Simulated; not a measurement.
# Mg2OsC6N6: a trial structure relaxed, part 3 of 3

The task: take a trial cell of Mg2OsC6N6 to zero force and stress.

DFT PBE, scalar-relativistic, plane waves, PAW. The steps go on from the part before.

## 4. Relaxation on the finer mesh

The end of the coarse run is made exact in the group found at a tolerance of 0.06 Å and reduced to its primitive cell.

Input file input.yaml:

```yaml
crystal:
  lattice:
    - [0.0, 5.3377136576, 5.3377136576]
    - [5.3377136576, 0.0, 5.3377136576]
    - [5.3377136576, 5.3377136576, 0.0]
  atoms:
    - { symbol: Mg, position: [0.5, 0.5, 0.5] }
    - { symbol: Mg, position: [0.25, 0.25, 0.25], spin: -0.58 }
    - { symbol: Os, position: [0.0, 0.0, 0.0], spin: 0.3 }
    - { symbol: C, position: [0.8106937141, 0.1893062859, 0.1893062859] }
    - { symbol: C, position: [0.8106937141, 0.1893062859, 0.8106937141] }
    - { symbol: C, position: [0.8106937141, 0.8106937141, 0.1893062859] }
    - { symbol: C, position: [0.1893062859, 0.8106937141, 0.8106937141] }
    - { symbol: C, position: [0.1893062859, 0.8106937141, 0.1893062859] }
    - { symbol: C, position: [0.1893062859, 0.1893062859, 0.8106937141] }
    - { symbol: "N", position: [0.7007991023, 0.2992008977, 0.2992008977] }
    - { symbol: "N", position: [0.7007991023, 0.2992008977, 0.7007991023] }
    - { symbol: "N", position: [0.7007991023, 0.7007991023, 0.2992008977] }
    - { symbol: "N", position: [0.2992008977, 0.7007991023, 0.7007991023] }
    - { symbol: "N", position: [0.2992008977, 0.7007991023, 0.2992008977] }
    - { symbol: "N", position: [0.2992008977, 0.2992008977, 0.7007991023] }
basis:
  ecutwfc: 420
kpoints:
  mp_grid: { grid: [6, 6, 6] }
hamiltonian:
  xc: pbe
scf:
  occupations: { method: gaussian, width: 0.1 }
output:
  forces: true
  stress: true
  eigenvalues: true
  populations: true
  write_density: true
  write_potential: true
  elf: true
  volumetric_format: npy
magnetization:
  spin_polarized: true
relax:
  adjacent_minimum: "off"
  f_tol: 0.01
  max_steps: 80
  cell: { stress_tol: 0.05 }
```

On the command line:

```console
dft run input.yaml --threads 4 --pin off --max-ram 8192MiB --backend cpu --events-out ev --progress --plain --runs-dir out
```

Standard output:

```text
Warning: RAYON_NUM_THREADS=4 ignored (pool sized by the plan → 4); use --threads N
Engine: dft, x86_64-unknown-linux-gnu
Pseudopotentials: kind: paw
Pseudopotential: Mg, paw, valence charge 10, recommended cutoff 420 eV (normal), Mg.paw
Pseudopotential: Os, paw, valence charge 16, recommended cutoff 420 eV (normal), Os.paw
Pseudopotential: C, paw, valence charge 4, recommended cutoff 420 eV (normal), C.paw
Pseudopotential: N, paw, valence charge 5, recommended cutoff 420 eV (normal), N.paw
Functional definition: PBE
  parameter kappa = 0.804
  parameter beta = 0.06672455060314922
  exchange = pbe_x(kappa = kappa, mu = beta*pi^2/3)
  correlation = pbe_c(beta = beta)
Crystal: 15 atoms, lattice volume = 304.156 Å³
Basis set: ecut = 420 eV, 5961 PW (Γ), exchange–correlation on 108×108×108 points (8 copies of the dense FFT grid, shifted against one another)
Bands: 61, of which v1, the nominal top of the filled ones, is band 45 counted from 1 (44 counted from 0)
Symmetry: 24 space group operations
Space group: F-43m (ITA 216), of the structure as read, at distance tolerance 6.7e-5 Å
Magnetic group: BNS 216.74 (UNI 1576), of the structure as read, at distance tolerance 6.7e-5 Å
k-points: 16 of 216 (time reversal used)
Non-local potential: Mg, projectors of the file, l = 0: 3, l = 1: 2, l = 2: 1
Non-local potential: Os, projectors of the file, l = 0: 3, l = 1: 2, l = 2: 2, l = 3: 1
Non-local potential: C, projectors of the file, l = 0: 2, l = 1: 2, l = 2: 1
Non-local potential: N, projectors of the file, l = 0: 2, l = 1: 2, l = 2: 1
PAW form: soft (Blöchl's): semilocal exchange-correlation on the pseudo side does not see the compensation charge
PAW one-centre angular grid: Mg, 110 points (default); XC on 64 Gauss nodes
PAW one-centre angular grid: Os, 590 points (default); XC on 64 Gauss nodes
PAW one-centre angular grid: C, 110 points (default); XC on 64 Gauss nodes
PAW one-centre angular grid: N, 110 points (default); XC on 64 Gauss nodes
Starting moments: Σ|m| = 0.88 μB on 2 of 15 sites
Initial wavefunctions: pseudopotential atomic-orbital guess
Functional: x = pbe(κ = 0.804, μ = 0.2195149727645171), c = pbe(β = 0.06672455060314922)
SCF iter   1: F=—  HF=-19048.607734 eV  |F-HF|=—  |Δ(HF+E_count)|=         —  Δρ=5.24e-2 (↑5.24e-2 ↓4.71e-2)  dr2=2.77e1  dr2_m=7.34e-1  M=0.000 μB ∫|m|=0.183 μB  β_m=0.30  ethr=3.10e-3  ⟨swp⟩=6.0  Hψ=8060  notcnv=0
Mixer restart at iter 1: flushing history
preconditioner: auto → Resta (q_TF=auto, 2.227 Å⁻¹)  ε∞=3.0  [insulator: Δε(μ)=1.118 eV  Ē_g=12.180 eV  σ=0.100 eV  W_gap=1.00  n_scr=58 (ndim 8)  ℏωp=17.3 eV  f_vac=0.180  D(μ)=0.00/eV (n_scr^D=0)  ε∞_Penn≈3.0]
spin=Collinear: Resta preconditioning applied to the charge; magnetization (m = ρ↑ − ρ↓) channel mixes plain (no charge-response kernel on spin).
SCF iter   2: F=—  HF=-19042.233808 eV  |F-HF|=—  |Δ(HF+E_count)|=    6.37e0  Δρ=3.34e-2 (↑3.34e-2 ↓2.98e-2)  dr2=1.07e1  dr2_m=3.68e-1  M=0.000 μB ∫|m|=0.146 μB  β_m=0.49  ethr=3.10e-3  ⟨swp⟩=3.0  Hψ=3621  notcnv=0  defer=333
SCF iter   3: F=—  HF=-19039.747967 eV  |F-HF|=—  |Δ(HF+E_count)|=    2.49e0  Δρ=1.23e-2 (↑1.23e-2 ↓1.09e-2)  dr2=3.30e0  dr2_m=3.31e-2  M=0.100 μB ∫|m|=0.280 μB  β_m=0.44  ethr=3.10e-3  ⟨swp⟩=3.1  Hψ=3774  notcnv=0  defer=322
SCF iter   4: F=—  HF=-19039.334306 eV  |F-HF|=—  |Δ(HF+E_count)|=   4.14e-1  Δρ=5.56e-3 (↑5.56e-3 ↓5.03e-3)  dr2=2.72e-1  dr2_m=1.11e-2  M=0.081 μB ∫|m|=0.289 μB  β_m=0.62  ethr=3.10e-3  ⟨swp⟩=3.0  Hψ=2352  notcnv=0  defer=322
SCF iter   5: F=—  HF=-19039.283875 eV  |F-HF|=—  |Δ(HF+E_count)|=         —  Δρ=1.76e-3 (↑1.55e-3 ↓1.76e-3)  dr2=5.60e-2  dr2_m=1.28e-3  M=0.092 μB ∫|m|=0.447 μB  β_m=0.62  ethr=3.02e-4  ⟨swp⟩=2.8  Hψ=3467  notcnv=0  defer=266
Mixer restart at iter 5: flushing history
SCF iter   6: F=—  HF=-19039.284745 eV  |F-HF|=—  |Δ(HF+E_count)|=   8.70e-4  Δρ=1.87e-3 (↑1.52e-3 ↓1.87e-3)  dr2=3.24e-2  dr2_m=5.03e-3  M=0.135 μB ∫|m|=0.672 μB  β_m=0.57  ethr=6.23e-5  ⟨swp⟩=2.0  Hψ=3052  notcnv=0  defer=266
SCF iter   7: F=—  HF=-19039.288704 eV  |F-HF|=—  |Δ(HF+E_count)|=   3.96e-3  Δρ=1.37e-3 (↑1.21e-3 ↓1.37e-3)  dr2=5.15e-3  dr2_m=4.04e-3  M=0.107 μB ∫|m|=0.778 μB  β_m=0.75  ethr=3.60e-5  ⟨swp⟩=2.3  Hψ=2637  notcnv=0  defer=266
SCF iter   8: F=—  HF=-19039.305240 eV  |F-HF|=—  |Δ(HF+E_count)|=   1.65e-2  Δρ=1.46e-3 (↑1.24e-3 ↓1.46e-3)  dr2=3.63e-3  dr2_m=4.81e-3  M=0.051 μB ∫|m|=1.093 μB  β_m=0.65  ethr=5.72e-6  ⟨swp⟩=2.0  Hψ=3071  notcnv=0  defer=266
SCF iter   9: F=—  HF=-19039.332451 eV  |F-HF|=—  |Δ(HF+E_count)|=   2.72e-2  Δρ=1.70e-3 (↑9.74e-4 ↓1.70e-3)  dr2=1.08e-2  dr2_m=4.77e-3  M=-0.012 μB ∫|m|=1.425 μB  β_m=0.73  ethr=4.03e-6  ⟨swp⟩=2.1  Hψ=3521  notcnv=0  defer=266
SCF iter  10: F=—  HF=-19039.348667 eV  |F-HF|=—  |Δ(HF+E_count)|=   1.62e-2  Δρ=9.28e-4 (↑7.25e-4 ↓9.28e-4)  dr2=1.65e-2  dr2_m=1.05e-3  M=-0.006 μB ∫|m|=1.647 μB  β_m=0.97  ethr=4.03e-6  ⟨swp⟩=2.5  Hψ=3744  notcnv=0  defer=270
SCF iter  11: F=—  HF=-19039.345674 eV  |F-HF|=—  |Δ(HF+E_count)|=   2.99e-3  Δρ=1.93e-4 (↑1.93e-4 ↓1.73e-4)  dr2=8.15e-4  dr2_m=2.67e-5  M=-0.004 μB ∫|m|=1.622 μB  β_m=0.96  ethr=4.03e-6  ⟨swp⟩=2.3  Hψ=3151  notcnv=0  defer=268
SCF iter  12: F=—  HF=-19039.345815 eV  |F-HF|=—  |Δ(HF+E_count)|=   1.41e-4  Δρ=1.03e-4 (↑3.28e-5 ↓1.03e-4)  dr2=1.26e-4  dr2_m=9.97e-6  M=-0.004 μB ∫|m|=1.601 μB  β_m=0.98  ethr=9.05e-7  ⟨swp⟩=2.0  Hψ=2909  notcnv=0  defer=269
SCF iter  13: F=—  HF=-19039.345706 eV  |F-HF|=—  |Δ(HF+E_count)|=   1.09e-4  Δρ=8.15e-5 (↑8.15e-5 ↓5.16e-5)  dr2=1.98e-5  dr2_m=1.18e-5  M=-0.005 μB ∫|m|=1.585 μB  β_m=0.97  ethr=1.40e-7  ⟨swp⟩=2.0  Hψ=2702  notcnv=0  defer=272
SCF iter  14: F=—  HF=-19039.345848 eV  |F-HF|=—  |Δ(HF+E_count)|=   1.42e-4  Δρ=7.71e-6 (↑7.71e-6 ↓5.74e-6)  dr2=2.76e-7  dr2_m=9.29e-8  M=-0.004 μB ∫|m|=1.600 μB  β_m=0.95  ethr=2.20e-8  ⟨swp⟩=2.0  Hψ=3342  notcnv=0  defer=269
SCF iter  15: F=—  HF=-19039.345849 eV  |F-HF|=—  |Δ(HF+E_count)|=   1.20e-6  Δρ=4.78e-6 (↑2.10e-6 ↓4.78e-6)  dr2=1.21e-7  dr2_m=2.85e-8  M=-0.004 μB ∫|m|=1.602 μB  β_m=0.97  ethr=3.07e-10  ⟨swp⟩=2.3  Hψ=3436  notcnv=0  defer=269
SCF iter  16: F=—  HF=-19039.345849 eV  |F-HF|=—  |Δ(HF+E_count)|=   4.97e-8  Δρ=2.06e-6 (↑1.44e-6 ↓2.06e-6)  dr2=9.28e-9  dr2_m=7.59e-9  M=-0.004 μB ∫|m|=1.602 μB  β_m=0.99  ethr=1.35e-10  ⟨swp⟩=2.0  Hψ=2827  notcnv=0  defer=269
SCF iter  17: F=—  HF=-19039.345849 eV  |F-HF|=—  |Δ(HF+E_count)|=   2.66e-8  Δρ=7.38e-7 (↑3.91e-7 ↓7.38e-7)  dr2=1.90e-9  dr2_m=7.90e-10  M=-0.004 μB ∫|m|=1.602 μB  β_m=0.99  ethr=1.03e-11  ⟨swp⟩=2.0  Hψ=3342  notcnv=0  defer=269
SCF iter  18: F=-19039.345849 eV  HF=-19039.345849 eV  |F-HF|=9.31e-10  |Δ(HF+E_count)|=   1.04e-9  Δρ=2.50e-7 (↑1.73e-7 ↓2.50e-7)  dr2=9.98e-10  dr2_m=3.30e-11  M=-0.004 μB ∫|m|=1.602 μB  ethr=2.12e-12  ⟨swp⟩=12.7  Hψ=12867  notcnv=0
SCF 1 converged in 18 iterations: F = -19039.345849 eV  dr2 = 9.98e-10
relax step   1: F+E_penalty+E_count = -19039.34584929 eV  Δ(F+E_penalty+E_count) = +0.000e0 eV  max|allowed force component| = 1.574e-2 eV/Å  Δτ_max = 0.0000 Å  P = +0.158 GPa  Ω = 304.156 Å³  (18 SCF iters, dr2 threshold 1.00e-7 eV, accepted)
[... 16 lines left out ...]
relax step   2: F+E_penalty+E_count = -19039.34509891 eV  Δ(F+E_penalty+E_count) = +7.504e-4 eV  max|allowed force component| = 1.600e-2 eV/Å  Δτ_max = 0.0009 Å  P = +0.036 GPa  Ω = 304.829 Å³  energy of the carried Pulay correction = -1.238e-3 eV  (9 SCF iters, dr2 threshold 6.23e-8 eV, accepted)
[... 13 lines left out ...]
relax step   3: F+E_penalty+E_count = -19039.34451369 eV  Δ(F+E_penalty+E_count) = +5.852e-4 eV  max|allowed force component| = 2.141e-3 eV/Å  Δτ_max = 0.0013 Å  P = +0.004 GPa  Ω = 305.197 Å³  energy of the carried Pulay correction = -1.912e-3 eV  (9 SCF iters, dr2 threshold 1.60e-8 eV, accepted)
[... 13 lines left out ...]
relax step   4: F+E_penalty+E_count = -19039.34668472 eV  Δ(F+E_penalty+E_count) = -2.171e-3 eV  max|allowed force component| = 1.964e-3 eV/Å  Δτ_max = 0.0000 Å  P = +0.013 GPa  Ω = 305.197 Å³  stress off target by 1.32e-2 GPa  SCF on the basis re-selected at this cell (its energy is not comparable with the rows above)  (9 SCF iters)
basis re-selected at this cell: Δ(F+E_penalty+E_count) = -2.171e-3 eV, ΔP = +0.009 GPa vs the last step (what re-selecting the basis moved, of the pressure what is left beyond the Pulay correction that the steps carried, after the strain that the cell walked since its last selection, with what the two solves' SCF thresholds leave and, on support functions, any second-order correction that the steps lacked; it is no measure of the basis error at this ecutwfc). This SCF's stress stands 1.32e-2 GPa from its target on what of the cell is left free (relax.cell.stress_tol is 5.00e-2 GPa) and its largest allowed force component is 1.96e-3 eV/Å (relax.f_tol is 1.00e-2 eV/Å): within both
WARN: The input density's exchange-correlation potential varies sharply where the density is thin. Do not read a vacuum level from v_tot or v_xc, or from such a field of the output density. On a cell that repeats whose density bears no net charge and no dipole along the vacuum's axis use v_es (v_loc + v_h of the components); under efield.dipole_correction with no amplitude use v_es + v_field, which holds any external_charges[].barrier, or the levels of the report's work_function block, which leave it out; under a non-zero efield.amplitude the vacuum is tilted and has no level; on a cell that repeats and bears such a dipole with no correction it is tilted too, and efield.dipole_correction with no amplitude gives each side of its ramp a level where efield: is served; in a cell that repeats whose density bears a net charge (total_charge, or a fill off its count) it is curved and has none; of a slab under crystal.periodic whose density bears no net charge use v_es, which has a level on each side, short of where the two are joined; of another it falls or rises all the way out and has none; of a slab beside external_charges read slab_vacuum_level instead, which it has where they leave it neutral. The grid or the basis barely resolves most such structure, and the values can differ between equally converged runs; as a rule a tighter scf.convergence.dr2_threshold does not remove it. Where the density itself ripples (under the LDA too) a higher basis.ecutwfc lessens it. The files hold the spikes' plane waves up to the density's cutoff. Files: v_tot and the like, and their columns of v_z.tsv (output.write_potential); v_xc and the like, and their columns of v_comp_z.tsv (output.write_potential_components); where files of the output density stand in their place, no point of their own thin density is over the threshold below, and this is of outcome.potential() and, of a run that writes arrays (npy), the arrays of these names. Measured: with its Gaussian average of σ = 0.25 Å subtracted twice, the exchange-correlation potential is over 0.1 eV at 766 of the grid points where the equally averaged density (valence and model cores) is under 1e-3 e/Å³, and 1.58 eV at the most among them, at an averaged density of 1.3e-4 e/Å³. See output.write_potential in the manual, Limitations
SCF converged after 9 iterations
Magnetization: -0.0038 μB (44.9981 up, 45.0019 down)
Absolute magnetization: 1.6113 μB (∫|ρ↑−ρ↓|, with the PAW one-centre terms)
Spin contamination: 0.4905 ħ² per cell (⟨S²⟩ above its minimum at these occupations)
Per-site moments (μB) at R_I (Å): [(-0.0009433936321279504, 0.8861828011604028), (-0.5352700228779842, 1.573579017834743), (0.27809017393030366, 0.8341680942960539), (-0.006189360860865349, 0.4839655693338081), (-0.006189360860865378, 0.483965569333809), (-0.006189360860865359, 0.48396556933380824), (-0.006189360860865371, 0.483965569333809), (-0.006189360860865375, 0.4839655693338081), (-0.006189360860865347, 0.4839655693338081), (0.019819424613318717, 0.4839655693338081), (0.019819424613318783, 0.483965569333809), (0.01981942461331867, 0.48396556933380824), (0.01981942461331878, 0.483965569333809), (0.01981942461331865, 0.4839655693338081), (0.01981942461331867, 0.4839655693338081)]
Free energy (F): -19039.346685 eV
Harris-Foulkes:  -19039.346685 eV  (|F-HF|=4.37e-11)
Internal energy: -19039.310624 eV  (E = F + TS)
E sigma→0 (E₀):  -19039.328655 eV
Entropy (-TS):   -0.036060 eV (-2.404 meV/atom)
Fermi energy:    0.645583 eV
--- Per-component energies (eV) ---
  E_band       = -1576.936561
  E_kinetic    = 1994.944878
  E_local      = -10670.259512  (includes V_loc(G=0)·N_el)
  E_nonlocal   = 643.382433
  E_hartree    = 4012.809561
  E_xc         = -953.542875
  E_vxc        = -1145.816749  (∫ρ·V_xc dr)
  E_paw        = -10958.064553  (= ΣΔE_a)
  E_vpaw       = -424.806874  (= ΣTr[D̂ρ^β])
  E_aug_tail   = 0.000545  (compensation charges beyond the density's cutoff)
  E_ewald      = -3108.581103
  E_smearing   = -0.036060  (= −TS)
  E_closure    = 0.000000  (closes the sum)
  Σ components = -19039.346685   (vs F -19039.346685, Δ=0.00e0)
--- Forces (eV/Å), atoms counted from 1 ---
  atom   1  Mg     0.00000000    -0.00000000    -0.00000000
  atom   2  Mg     0.00000000    -0.00000000    -0.00000000
  atom   3  Os     0.00000000    -0.00000000    -0.00000000
  atom   4  C      0.00127714     0.00000000    -0.00000000
  atom   5  C      0.00000000    -0.00127714    -0.00000000
  atom   6  C      0.00000000    -0.00000000    -0.00127714
  atom   7  C     -0.00127714    -0.00000000    -0.00000000
  atom   8  C     -0.00000000     0.00127714     0.00000000
  atom   9  C     -0.00000000     0.00000000     0.00127714
  atom  10  N      0.00196376     0.00000000     0.00000000
  atom  11  N      0.00000000    -0.00196376     0.00000000
  atom  12  N     -0.00000000     0.00000000    -0.00196376
  atom  13  N     -0.00196376     0.00000000    -0.00000000
  atom  14  N     -0.00000000     0.00196376     0.00000000
  atom  15  N     -0.00000000     0.00000000     0.00196376
  max |Σ_I F_I| component: 2.46e-17 eV/Å
--- Stress (GPa, compression-positive) ---
        0.013165      -0.000000      -0.000000
       -0.000000       0.013165      -0.000000
       -0.000000      -0.000000       0.013165
  P = ⅓ Tr σ = 0.0132 GPa (0.132 kbar)
--- Band table (eV; the first three rows and the last of 32) ---
  k-point 0 ↑: bands = ["-84.5722", "-77.1658", "-72.1335", "-44.0818", "-44.0818", "-44.0818", "-43.9192", "-43.9192", "-43.9192", "-38.8902", "-38.8902", "-38.8902", "-16.1316", "-15.9350", "-15.9350", "-15.9350", "-15.8777", "-15.8777", "-7.7299", "-6.0823", "-6.0823", "-5.0787", "-5.0787", "-5.0787", "-4.8794", "-3.5306", "-3.5306", "-3.5306", "-2.8415", "-2.8415", "-2.4111", "-2.4111", "-2.4111", "-1.9841", "-1.9841", "-1.9841", "-1.8801", "-1.8801", "-1.8801", "-1.4593", "-1.4593", "-1.4593", "-0.0552", "-0.0552", "-0.0552", "1.0240", "5.4511", "5.4511", "5.4511", "5.9460", "5.9460", "5.9460", "6.3990", "6.3990", "6.3990", "6.6148", "6.6148", "6.6148", "6.9249", "7.0205", "7.0205"]
[... 3 lines left out ...]
--- Relaxed structure (3 steps of the walk, 3 accepted, 1 SCFs on fresh bases) ---
  F+E_penalty+E_count = -19039.34668472 eV   max|allowed force component| = 1.964e-3 eV/Å   (the final SCF, on the basis selected at the relaxed cell)
  cell:  # Å, volume = 305.1968 Å³
    - [2.6113781668589895e-34, 5.343797490400644, 5.343797490400644]
    - [5.343797490400644, -2.1018409635694307e-34, 5.343797490400644]
    - [5.343797490400644, 5.343797490400644, -1.401227309046287e-34]
  atoms:
    - { symbol: Mg, position: [0.5, 0.5, 0.5] }
    - { symbol: Mg, position: [0.25, 0.25, 0.25] }
    - { symbol: Os, position: [-6.77070272676138e-22, 6.770702726761261e-22, -6.770702726761323e-22] }
    - { symbol: C, position: [0.8107875825408255, 0.18921241745917444, 0.1892124174591745] }
    - { symbol: C, position: [0.8107875825408256, 0.1892124174591744, 0.8107875825408257] }
    - { symbol: C, position: [0.8107875825408256, 0.8107875825408256, 0.1892124174591744] }
    - { symbol: C, position: [0.1892124174591744, 0.8107875825408256, 0.8107875825408257] }
    - { symbol: C, position: [0.18921241745917444, 0.8107875825408255, 0.1892124174591745] }
    - { symbol: C, position: [0.18921241745917444, 0.18921241745917444, 0.8107875825408255] }
    - { symbol: N, position: [0.7010107929862786, 0.29898920701372145, 0.29898920701372145] }
    - { symbol: N, position: [0.7010107929862786, 0.29898920701372145, 0.7010107929862786] }
    - { symbol: N, position: [0.7010107929862786, 0.7010107929862786, 0.29898920701372145] }
    - { symbol: N, position: [0.29898920701372145, 0.7010107929862786, 0.7010107929862786] }
    - { symbol: N, position: [0.29898920701372145, 0.7010107929862786, 0.29898920701372145] }
    - { symbol: N, position: [0.29898920701372145, 0.29898920701372145, 0.7010107929862786] }
--- Löwdin populations: 15 sites ---
  site symbol       q [e]    m [muB]
     0     Mg      8.4717    -0.0012
     1     Mg      8.8617    -0.7127
     2     Os     15.0762     0.4959
     3      C      4.1053    -0.0226
     4      C      4.1053    -0.0226
     5      C      4.1053    -0.0226
     6      C      4.1053    -0.0226
     7      C      4.1053    -0.0226
     8      C      4.1053    -0.0226
     9      N      5.3718     0.0594
    10      N      5.3718     0.0594
    11      N      5.3718     0.0594
    12      N      5.3718     0.0594
    13      N      5.3718     0.0594
    14      N      5.3718     0.0594
  spilling = 0.008087 (of n_electrons = 90.000000)
```

It took 68 s on 4 threads of Intel Xeon at 2.70GHz, shared host; peak memory 1.1 GiB.

Step by step:

```csv
step,E - E(step 1) (eV/cell),largest force component (eV/Å),pressure (GPa),volume (Å³)
1,0.0000,0.0157,0.16,304.16
2,0.0008,0.0160,0.04,304.83
3,0.0013,0.0021,0.00,305.20
4,-0.0008,0.0020,0.01,305.20
```

Step 1 is the start. Step 4 repeats the geometry before it on a plane-wave basis chosen anew for that cell, so its energy need not be comparable with the rows above.

|  | before | after | change |
| --- | --- | --- | --- |
| a (Å) | 7.549 | 7.557 | +0.1 % |
| b (Å) | 7.549 | 7.557 | +0.1 % |
| c (Å) | 7.549 | 7.557 | +0.1 % |
| volume (Å³/atom) | 20.28 | 20.35 | +0.3 % |
| shortest distance (Å) | 1.173 | 1.173 | 0.0 % |
| space group (0.01 Å) | F-43m | F-43m | same |

The run keeps the 24 symmetry operations of the start, so it could not have lowered the symmetry.

By site:

```
atom  moment in the atom's sphere (μB)  Löwdin electrons
 Mg1                              0.00              8.47
 Mg2                             -0.54              8.86
 Os3                              0.28             15.08
  C4                             -0.01              4.11
  C5                             -0.01              4.11
  C6                             -0.01              4.11
  C7                             -0.01              4.11
  C8                             -0.01              4.11
  C9                             -0.01              4.11
 N10                              0.02              5.37
 N11                              0.02              5.37
 N12                              0.02              5.37
 N13                              0.02              5.37
 N14                              0.02              5.37
 N15                              0.02              5.37
```

The Löwdin counts miss 0.73 of the 90 electrons, which the atomic orbitals do not span, so they are no charges.

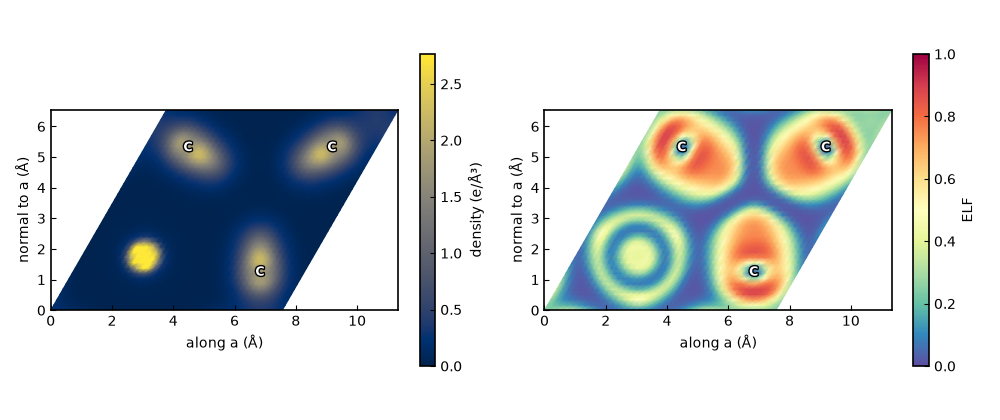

Density (left) and ELF (right) in a lattice plane of the grid's cell (edges 7.56 and 7.56 Å, at 0.189 of the third edge), which holds C. Only atoms in the plane are labelled; the density scale stops at 2.77 e/Å³. Both are smooth fields of the valence electrons: close to the nuclei they are not physical.

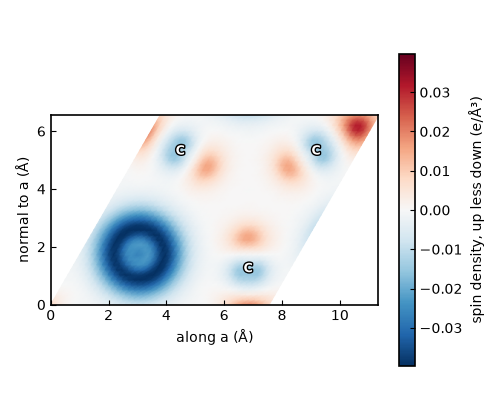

Spin density in a lattice plane of the grid's cell (edges 7.56 and 7.56 Å, at 0.189 of the third edge), which holds C.

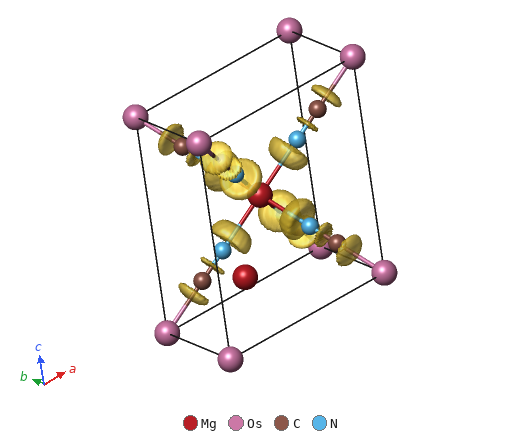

Surface of ELF = 0.85, drawn in one cell.

The highest ELF values outside the cores: 0.94 in the shell around N, 0.6 Å from N; 0.92 in the shell around C, 0.6 Å from C; 0.86 beside N, off the lines to its neighbours, 0.6 Å from N.

## 5. Summary of results

This closing draws on all 3 parts. Changes of volume or cell count from the first structure of part 1.

| quantity | value |
| --- | --- |
| symmetry at the end (tolerance 0.05 Å) | space group F-43m (No. 216) |
| conventional cell | a = 10.688 Å, b = 10.688 Å, c = 10.688 Å, α = 90.00°, β = 90.00°, γ = 90.00° |
| volume | 20.35 Å³/atom |
| energy over the elements (uncorrected; H, N, O, F and Cl as molecules) | +0.17 eV/atom |
| gap on the mesh | none (metal) |
| total moment | 0.00 μB/cell |

What this shows: The space group F-43m (No. 216) is kept, and the volume per atom grows by 12.3 % from the first guess. The formation energy is positive, so the separate elements lie lower. No finished test with a distortion of lower symmetry is shown, so the end may be a saddle point. The runs treat Os without spin-orbit coupling. Other magnetic orders were not searched.
